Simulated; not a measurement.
```sh
dft run in.yaml --threads 2 --pin off --events-out ev --progress --plain --max-ram 4352MiB
```

```yaml
crystal:
  periodic: [false, false, false]
  atoms:
    - {symbol: Li, position_ang: [-1.702578, -1.493703, -1.933258]}
    - {symbol: N, position_ang: [-0.548859, -0.354429, -0.886821]}
    - {symbol: C, position_ang: [-0.019958, 0.705019, -1.335380]}
    - {symbol: C, position_ang: [-0.266905, -0.727249, 0.494083]}
    - {symbol: H, position_ang: [-0.203833, 1.019892, -2.360899]}
    - {symbol: H, position_ang: [0.629748, 1.334905, -0.724645]}
    - {symbol: H, position_ang: [0.202469, -1.713611, 0.515317]}
    - {symbol: H, position_ang: [-1.204052, -0.789625, 1.052190]}
    - {symbol: H, position_ang: [0.392578, -0.010378, 0.988156]}
basis:
  gaussian: {orbitals: def2-TZVPP}
total_charge: 1
hamiltonian: {xc: r2scan, dispersion: d4}
```

Describe the molecule in this file.

The species is C2H5LiN(+). The point group is Cs. Coordination: 1 N trigonal planar; 1 C trigonal planar; 1 C tetrahedral.

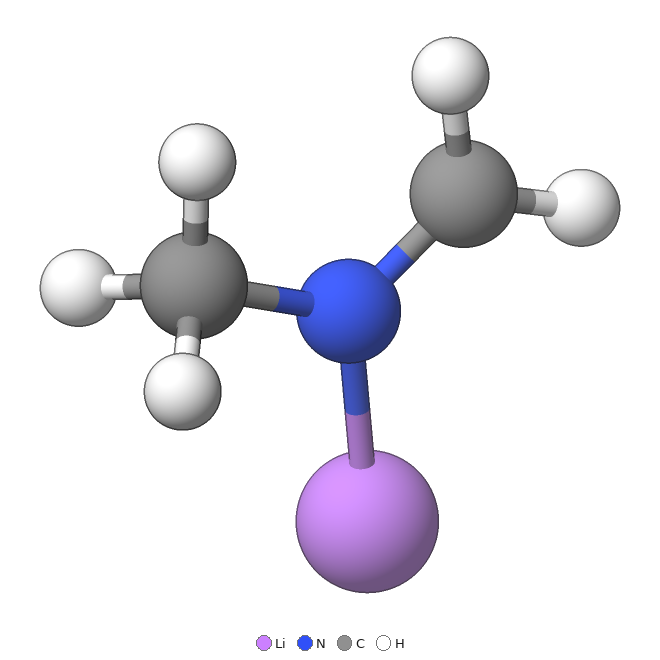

Timing: the r2SCAN-D4/def2-TZVPP run behind this (9 atoms in its input) needed 3.6 s (wall time) on 2 threads of Arm Neoverse V1. The host was shared, so the time is rough. The program was a development build.
